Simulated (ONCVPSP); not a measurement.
# Pseudopotential generation for boron: ONCV, PBE

Aim: build the potential from the settings below, then test how well it stands in for the atom: other configurations, scattering, ghost states and the plane-wave cutoff that it needs.

Program: ONCVPSP 4.0.1.1 (patched build). Reference atom: PBE, scalar-relativistic, spherical and spin-unpolarised. All values are calculated.

## Step 1: The design

The settings as typed:

| Quantity | Value |
| --- | --- |
| element | boron (B, Z = 5) |
| type | optimised norm-conserving Vanderbilt (ONCV) |
| frozen core | [He] |
| valence charge | 3 |
| reference configuration | 2s2 (charge +1) |
| partial waves | 2s: rc 1.40 bohr, ncon 4, nbas 9, qcut 3.6 1/bohr, 1 projector; p scattering state at 0.03 Ha: rc 1.30 bohr, ncon 4, nbas 8, qcut 5 1/bohr, 2 projectors, debl 1.1 Ha; d scattering state at 0.26 Ha: rc 1.10 bohr, ncon 4, nbas 7, qcut 10 1/bohr, 2 projectors, debl 1.9 Ha |
| local potential | polynomial inside 0.80 bohr (lpopt 5, dvloc0 2 Ha) |
| core correction | not asked for |

## Step 2: Generation

B.dat reads:

```
# ATOM AND REFERENCE CONFIGURATION
# atsym  z   nc   nv     iexc    psfile
  B 5.00    1    1        4      upf
#
#   n    l    f
    1    0    2.00
    2    0    2.00
#
# PSEUDOPOTENTIAL AND OPTIMIZATION
# lmax
    2
#
#   l,   rc,      ep,       ncon, nbas, qcut
    0    1.40    0.00    4    9    3.60
    1    1.30    0.03    4    8    5.00
    2    1.10    0.26    4    7   10.00
#
# LOCAL POTENTIAL
# lloc, lpopt,  rc(5),   dvloc0
    4    5    0.80    2.00
#
# VANDERBILT-KLEINMAN-BYLANDER PROJECTORs
# l, nproj, debl
    0    1    0.30
    1    2    1.10
    2    2    1.90
#
# MODEL CORE CHARGE
# icmod, fcfact, rcfact
    0    0.00    0.00
#
# LOG DERIVATIVE ANALYSIS
# epsh1, epsh2, depsh
   -2.00    5.00    0.02
#
# OUTPUT GRID
# rlmax, drl
    6.00    0.01
#
# TEST CONFIGURATIONS
# ncnf
    4
# nvcnf
#   n    l    f
    2
    2    0    2.00
    2    1    1.00
#
    1
    2    0    1.00
#
    2
    2    0    2.00
    2    1    0.50
#
    2
    2    0    0.00
    2    1    3.00
#
```

Command:

```sh
$ oncvpsp.x < B.dat > B.out
```

Output in B.out (without the consistency checks and plot data):

```text
ONCVPSP  (Optimized Norm-Conservinng Vanderbilt PSeudopotential)
scalar-relativistic version 4.0.1.1, modified

#   n    l    f        energy (Ha)
    1    0    2.00    -7.1156288E+00
    2    0    2.00    -7.1701471E-01

Reference configufation results
  iterations    24
  all-electron total energy (Ha)   -2.43011379D+01

Begin loop to  construct optimized pseudo wave functions
and semi-local pseudopoentials for all angular momenta

Calculating optimized projector #   1

 for l=   0

    Fraction of norm inside rc  0.337050
    Optimizing pswf for qcut=   3.59 a_B^-1,  ecut=   6.43 Ha
    Residual kinetic energy error=  7.91D-03 Ha

    Energy error per electron        Cutoff
         Ha          eV             Ha
         0.01000     0.27211        5.86
         0.00100     0.02721       39.23
         0.00010     0.00272      114.34
         0.00001     0.00027      132.36

WARNING wellstate: moderately localized bound state found for n= 2 l=  1
WARNING scattering state with energy  0.05000000
WARNING will be used for the first projector

   Wellstate for l =  1  n =  3
     eigenvalue =   0.0500
     asymptotic potential =   0.5500
     half-point radius =  5.9069

   Wellstate for l =  1  n =  4
     eigenvalue =   1.1500
     asymptotic potential =   1.6500
     half-point radius =  4.1959

Calculating optimized projector #   1

 for l=   1

    Fraction of norm inside rc  0.111005
    Optimizing pswf for qcut=   5.01 a_B^-1,  ecut=  12.54 Ha
    Residual kinetic energy error=  4.33D-03 Ha

    Energy error per electron        Cutoff
         Ha          eV             Ha
         0.01000     0.27211       10.04
         0.00100     0.02721       30.13
         0.00010     0.00272      108.97
         0.00001     0.00027      127.20

Calculating optimized projector #   2

 for l=   1

    Fraction of norm inside rc  0.102307
    Optimizing pswf for qcut=   5.01 a_B^-1,  ecut=  12.54 Ha
    Residual kinetic energy error=  1.06D-02 Ha

    Energy error per electron        Cutoff
         Ha          eV             Ha
         0.01000     0.27211       12.61
         0.00100     0.02721       20.21
         0.00010     0.00272      103.60
         0.00001     0.00027      161.91

   Wellstate for l =  2  n =  3
     eigenvalue =   0.2600
     asymptotic potential =   0.7600
     half-point radius =  3.6383

   Wellstate for l =  2  n =  4
     eigenvalue =   2.1600
     asymptotic potential =   2.6600
     half-point radius =  2.7545

Calculating optimized projector #   1

 for l=   2

    Fraction of norm inside rc  0.013112
    Optimizing pswf for qcut=   9.98 a_B^-1,  ecut=  49.83 Ha
    Residual kinetic energy error=  3.38D-07 Ha

    Energy error per electron        Cutoff
         Ha          eV             Ha
         0.01000     0.27211        3.97
         0.00100     0.02721        8.91
         0.00010     0.00272       19.40
         0.00001     0.00027       33.07

Calculating optimized projector #   2

 for l=   2

    Fraction of norm inside rc  0.061068
    Optimizing pswf for qcut=   9.98 a_B^-1,  ecut=  49.83 Ha
    Residual kinetic energy error=  3.39D-06 Ha

    Energy error per electron        Cutoff
         Ha          eV             Ha
         0.01000     0.27211        9.28
         0.00100     0.02721       19.96
         0.00010     0.00272       33.34
         0.00001     0.00027       45.06

Construct Vanderbilt / Kleinmman-Bylander projectors

B matrix Hermiticity error, ll=   1
   1   2    1.9096E-05

  Orthonormal projector coefficients -1.8730E+01 -1.8015E+00

B matrix Hermiticity error, ll=   2
   1   2    9.0094E-06

  Orthonormal projector coefficients -2.3315E+00 -4.4310E-01

Pseudoatom total energy   -2.294050

Diagnostic tests using Vanderbilt-Kleinman-Bylander pseudopotentials
  1 or more projectors used as specified by nproj input data

   l    rcore       rmatch      e in        delta e   norm test  slope test

   0   1.4018870   1.4444513  -0.7170147  -0.0000030   1.0000003   0.9980881

   1   1.3047798   1.3443958   0.0500000   0.0000027   1.0000624   1.0000624
   1   1.3047798   1.3443958   1.1500000   0.0000007   1.0001075   1.0001075

   2   1.1035545   1.1370608   0.2600000  -0.0000052   1.0000654   1.0000654
   2   1.1035545   1.1370608   2.1600000   0.0000151   1.0001104   1.0001104

 Testing for bound ghosts
   n   l    E NL Schr. Eq   E Basis Diag.   E Cutoff

   1   0       -0.717018       -0.702960    132.56

   2   1       -0.491138       -0.456770    177.49

   3   2       -0.080068        0.586642    208.92

 Testing for highly-localized positive-energy ghosts
       l    <radius>/rc     E Basis Diag.   E Cutoff

Test configuration 0

   n   l     f        eae           eps        diff
   1   0  2.0000   -7.11562878
   2   0  2.0000   -0.71701471   -0.71701775   -3.04D-06

    Total energies and differences
      AE_ref= -2.43011379D+01  AE_tst= -2.43011379D+01  dif=  0.00D+00
      PS_ref= -2.29404971D+00  PS_tst= -2.29404971D+00  dif= -3.11D-15
      PSP excitation error=  3.11D-15

Test configuration 1

   n   l     f        eae           eps        diff
   1   0  2.0000   -6.63656389
   2   0  2.0000   -0.34702672   -0.34696290    6.38D-05
   2   1  1.0000   -0.13254806   -0.13372741   -1.18D-03

    Total energies and differences
      AE_ref= -2.43011379D+01  AE_tst= -2.46031956D+01  dif= -3.02D-01
      PS_ref= -2.29404971D+00  PS_tst= -2.59728444D+00  dif= -3.03D-01
      PSP excitation error=  1.18D-03

Test configuration 2

   n   l     f        eae           eps        diff
   1   0  2.0000   -7.76055369
   2   0  1.0000   -1.15669543   -1.15434800    2.35D-03

    Total energies and differences
      AE_ref= -2.43011379D+01  AE_tst= -2.33668887D+01  dif=  9.34D-01
      PS_ref= -2.29404971D+00  PS_tst= -1.36064567D+00  dif=  9.33D-01
      PSP excitation error=  8.45D-04

Test configuration 3

   n   l     f        eae           eps        diff
   1   0  2.0000   -6.85128711
   2   0  2.0000   -0.51925661   -0.51975467   -4.98D-04
   2   1  0.5000   -0.29720320   -0.29865492   -1.45D-03

    Total energies and differences
      AE_ref= -2.43011379D+01  AE_tst= -2.44970902D+01  dif= -1.96D-01
      PS_ref= -2.29404971D+00  PS_tst= -2.49047579D+00  dif= -1.96D-01
      PSP excitation error=  4.74D-04

Test configuration 4

psatom: WARNING lschvkbb convergence error n,l,iter=   2   1   2
ea(ii),et,emin,emax -1.354174E+00 -1.218756E+00 -1.218756E+00 -1.218756E+00
run_config: WARNING for fully non-local PS atom, stg. 2
 WARNING no output for configuration 5
```

Run time: 3.8 s. Hardware: 1 thread of Neoverse-N1, shared host.

The projector energies used in the p channel were 0.050, 1.150 Ha; the program set a typed value aside.

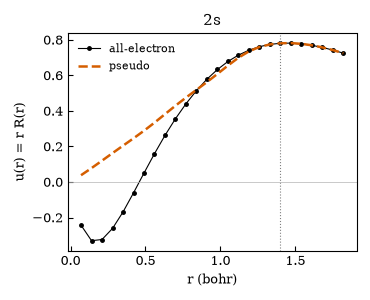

All-electron and pseudo partial waves (2s), with the matching radii dotted. The curves join 26 sampled radii.

## Step 3: Transferability, from the output's test configurations

1 test gave no usable energy difference (2s0 2p3).

Energies count from the reference configuration 2s2; the error is all-electron less pseudo.

| valence configuration | charge | ΔE all-electron (eV) | error AE − PS (meV) |
| --- | --- | --- | --- |
| 2s2 2p1 | 0 | -8.219 | +32 |
| 2s1 | +2 | 25.422 | +23 |
| 2s2 2p0.5 | +0.5 | -5.332 | +13 |

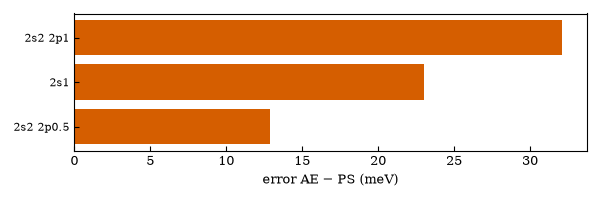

Error of the potential in each test configuration.

## Step 4: Scattering by logarithmic derivatives

Taken from the files of the generation run. The phase is arctan(r·R′/R) of the radial function R, unwrapped, with energies in Ha. A pole is an energy at which the radial function vanishes at the test radius. The pseudo phase is shifted by a multiple of π to meet the all-electron one at the reference energy. Levels narrower than the energy grid can be missing from the poles. The last column is the largest difference on the grid between −0.5 and +0.5 Ha.

| channel | radius (bohr) | reference (Ha) | poles AE | poles PS | window around the reference with phases within 0.05 rad (Ha) | largest difference near zero (rad) |
| --- | --- | --- | --- | --- | --- | --- |
| s | 1.42 | -0.72 | 2.17 | 1.66 | below 1.5 | 0.012 |
| p | 1.32 | 0.05 | 1.84 | 1.84 | below 4.8 | 0.000 |
| d | 1.12 | 0.26 | none | none | the whole range | 0.000 |

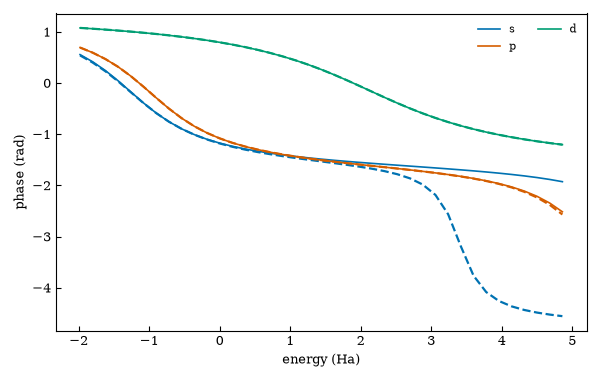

All-electron (solid) and pseudo (dashed) phases against energy.

## Step 5: Plane-wave cutoff and ghosts

From the same output: the cutoffs (Ha) at which the residual kinetic energy of the hardest occupied pseudo-wave falls to 1 and 0.1 mHa per electron are 39 Ha and 114 Ha.

The program's own ghost test: no bound ghost flagged; no localised positive-energy state flagged.

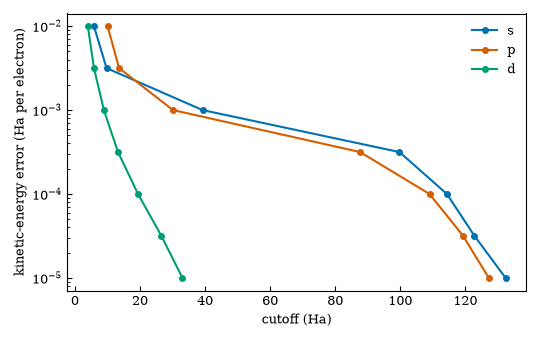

Convergence profile of the first projector's wave in each channel.

## Step 6: Outcome

| quantity | value |
| --- | --- |
| cutoffs for 1 and 0.1 mHa per electron, occupied waves | 39 Ha and 114 Ha |
| bound ghosts | none found |
| GHOST(+) flags | none at low energy |
| largest test error (AE − PS) | +32 meV, for 2s2 2p1 (1 test unsolved) |
| largest phase difference near zero energy, channels read | 0.012 rad |
| projector energies reset by the program | p: 0.050, 1.150 Ha |

In words: By total energies transferability is fair where solved: the largest error is 32 meV on 8.2 eV, for 2s2 2p1. Of the tests 1 gave no usable energy difference, which is a warning in itself. It counts as hard, with 39 Ha needed at the looser tolerance. The tighter tolerance needs 114 Ha, and converged work needs a cutoff nearer that. No bound ghost shows below the valence levels. Near zero energy the phases of the channels with partial waves agree within 0.012 rad. These are tests on the free atom; a crystal test is still owed.
